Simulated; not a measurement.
**Run report: CH5Ge, single-point calculation**

The run: single-point calculation of CH5Ge, multiplicity 2. Method and program: B2PLYP/def2-SVP, UKS.

The geometry was optimised with wB97X-V/def2-SVP.

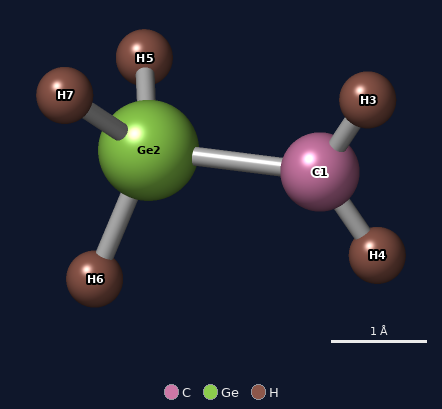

Figure 1. The structure as given in the input (ball-and-stick view, seen at a tilt; atoms are numbered from 1 in the order of the input). Sticks mark near contacts.

Input file:
```yaml
crystal:
  periodic: [false, false, false]
  atoms:
    - symbol: C
      position_ang: [0.351416, -0.202262, -1.256265]
    - symbol: Ge
      position_ang: [-0.358202, 1.463393, -1.907178]
    - symbol: H
      position_ang: [1.418902, -0.337424, -1.046495]
    - symbol: H
      position_ang: [-0.277936, -1.086641, -1.104377]
    - symbol: H
      position_ang: [-0.051769, 1.639723, -3.407769]
    - symbol: H
      position_ang: [-1.882458, 1.491993, -1.712056]
    - symbol: H
      position_ang: [0.279037, 2.642448, -1.151399]
basis:
  gaussian:
    orbitals: def2-SVP
correlation:
  frozen_orbitals: {C: 1, Ge: 9, H: 0}
hamiltonian:
  xc: {name: B2PLYP}
magnetization:
  spin_polarized: true
  initial_magnetization: 1
```

Machine: 8 threads of Arm Neoverse V1, 24 GiB of memory available, shared host.

Launched with:
```bash
dft run run.yaml --threads 8 --pin off --max-ram 17400MiB --events-out events.jsonl --progress --plain --runs-dir runs
```

Output:
```
Functional definition: B2PLYP
  name "B2PLYP"
  parameter a = 0.53
  parameter c = 0.27
  exchange = (1 - a)*b88_x + a*exact_x
  correlation = (1 - c)*lyp_c + c*(mp2_os + mp2_ss)
722 factors; integrals over basis functions are off by at most 1.4e-3 eV
mean field evaluation 1: about -57610.2748 eV, gradient 1.7e1 eV
mean field evaluation 2: about -57610.2742 eV, gradient 1.7e1 eV
mean field evaluation 4: about -57611.8138 eV, gradient 1.1e0 eV
mean field evaluation 8: about -57611.8258 eV, gradient 5.3e-2 eV
mean field evaluation 16: about -57611.8259 eV, gradient 1.8e-5 eV
mean field -57611.82585579 eV, -2117.1955495022 hartree, gradient 4.2e-6 eV, S^2 0.756547; 0 other end points of the search recorded, 0 dependent functions left out
10 core orbitals not correlated: weight in the atoms' cores, before any rotation towards them, 1.000 or more for the frozen orbitals, at most 0.000 for the correlated occupied ones
reference -57611.82600495 eV, -2117.1955549837 hartree; 12, 11 occupied and 49, 50 virtual orbitals, 722 factors
second order -11.75902103 eV of doubles, -0.00000000 eV of singles
Total energy: -57615.00094063 eV, -2117.3122317178 hartree
```

Key numbers:

- outcome: converged
- total energy: −2117.312232 hartree
- SCF energy: −2117.195555 hartree
- basis functions: 71
- ⟨S²⟩: 0.757
- SCF solution under orbital rotations: stable
- wall time: 0.58 s (CPU time 3.5 s)
- peak memory: 0.17 GiB
